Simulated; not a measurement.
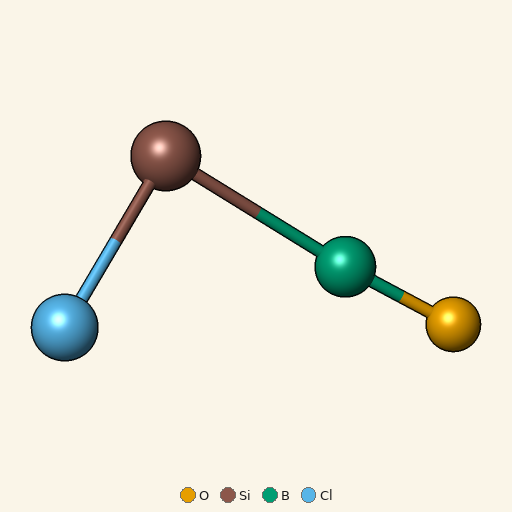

Ball-and-stick drawing of a structure.

The geometry was computed by an optimisation with PBE0-D4/def2-TZVP. No frequency run is at hand to confirm it as a minimum.

Count the atoms of each element.

Answer. BSiClO, 4 atoms: 1 boron, 1 silicon, 1 chlorine and 1 oxygen.

Count the bonded pairs by element.

Answer. 1 B–O, 1 B–Si, 1 Cl–Si. Sticks follow a distance rule.

How many atoms are distinct by symmetry?

Answer. 4: 1 O, 1 Si, 1 B, 1 Cl.

Give the symmetry (Schoenflies symbol).

Answer. Cs.

Run time: the PBE0-D4/def2-TZVP run behind this (4 atoms in its input) took 9 s of wall time on 2 threads of Arm Neoverse V2. The host was shared, so the time is rough. The program was a development build.
